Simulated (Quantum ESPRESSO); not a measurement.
# The band structure of PbIBr

A single layer of PbIBr with a hexagonal cell, 3.5 Å from its lowest to its highest nuclei, with a = 4.579 Å in the plane. These bands were taken from a PBE calculation by Quantum ESPRESSO (a plane-wave cutoff of 1034 eV). Dots are the computed points. Zero is the top of the valence band.

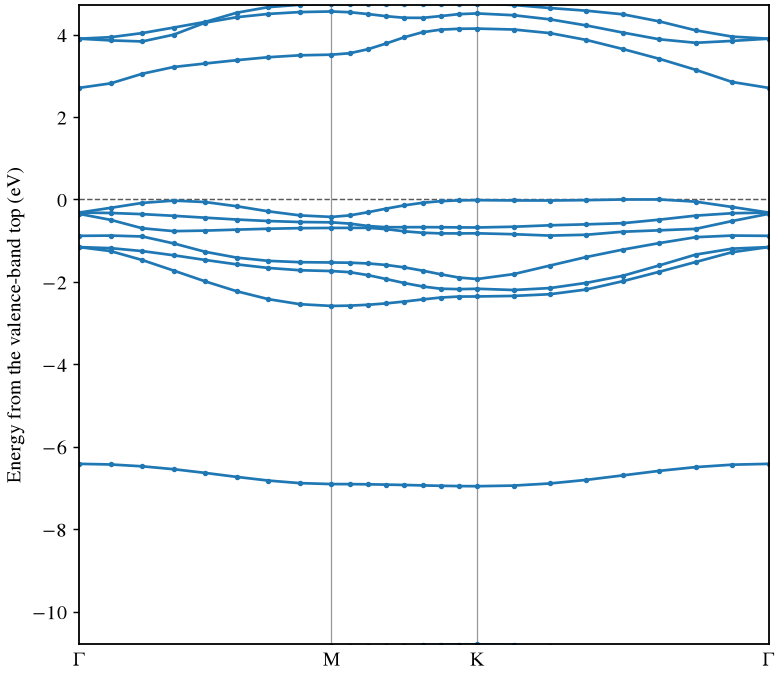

Along this path the valence-band top lies between Γ and K (about 38 % of the way from Γ) and the conduction-band bottom at Γ. The gap between them is 2.71 eV and indirect; the smallest vertical gap is 3.02 eV, between Γ and M (about 13 % of the way from Γ). The uppermost set of filled bands, six in number, spans 2.6 eV on these lines. A gap of 3.8 eV parts them from the next set. PBE as a rule gives too small a gap, so the measured one is probably larger. Spin–orbit coupling is left out.

Measured cost of this study's runs, whether or not they are used above (Quantum ESPRESSO's pw.x, PBE, PbIBr, 3 atoms, cutoff 76 Ry), all on 4 MPI ranks of Arm Neoverse V2, shared host:

| run | k-mesh | wall time |
| --- | --- | --- |
| SCF | 9×9×1 | 48 s |
| bands at fixed density | – | 26 s |

Each time is that of one step. Some steps read the files of earlier runs, which need not all be listed here.

[This study's Quantum ESPRESSO runs used version 7.5.]
